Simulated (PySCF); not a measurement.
**Single-point calculation of CH6FNSi**

- system: CH6FNSi
- method: r2SCAN/cc-pVDZ, RKS (PySCF 2.14.0)

The geometry comes from this level: PBE0-D4/def2-TZVP.

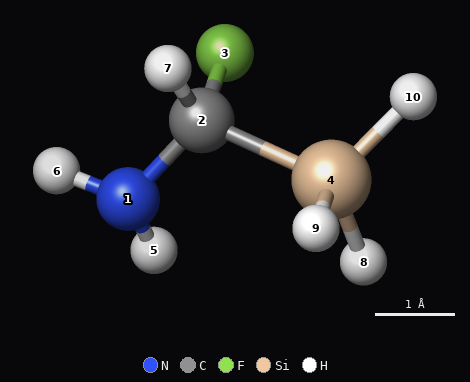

The input geometry (ball-and-stick view, seen at a tilt; atoms are numbered from 1 in the order of the input).

**Key numbers**

| quantity | value |
| --- | --- |
| outcome | converged |
| total energy | −485.664183 hartree |
| basis functions | 90 |
| HOMO | −6.47 eV |
| LUMO | 0.65 eV |
| dipole moment | 1.33 D |
| hardware | 1 thread of Intel Xeon @ 2.70GHz, 189 GiB of memory available, shared host |
| wall time | 35 s |
| peak memory | 0.51 GiB |

**The input (run.py)**
```python
from pyscf import gto, dft

system = gto.Mole()
system.atom = '''
N     -1.340383     2.090415    -1.292006
C      0.860770     0.904234    -0.406858
F      2.475163     0.074077    -2.392960
Si     0.082203    -1.965693     1.622708
H     -2.484234     0.930123    -2.287136
H     -1.008358     3.691580    -2.280333
H      1.985913     2.279388     0.652711
H     -1.780689    -3.537756     0.222232
H     -1.041428    -1.112671     4.048549
H      2.407889    -3.450451     2.118572
'''
system.basis = 'cc-pvdz'
system.spin = 0
system.charge = 0
system.verbose = 3
system.unit = 'bohr'
system.max_memory = 1860
system.build()

mf = dft.RKS(system)
mf.xc = 'r2scan'
mf.grids.level = 5
mf.conv_tol = 1e-10
mf.kernel()
if not mf.converged:
    mf = mf.newton().run(mf.mo_coeff, mf.mo_occ)

energy = mf.e_tot
print('E(%s) = %.9f' % ('R2SCAN', energy))
```

Launched with:
```bash
OMP_NUM_THREADS=1 python run.py
```

**The program's output**
```
converged SCF energy = -485.664183318782
E(R2SCAN) = -485.664183319
```

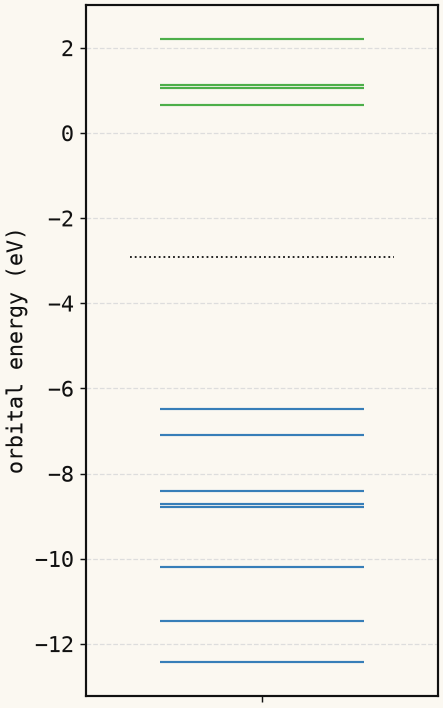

Orbital energies near the frontier; the dotted line parts filled from empty levels, and levels within 0.02 eV of each other stand side by side. Highest filled −6.47 eV, lowest empty 0.65 eV, 7.12 eV apart.
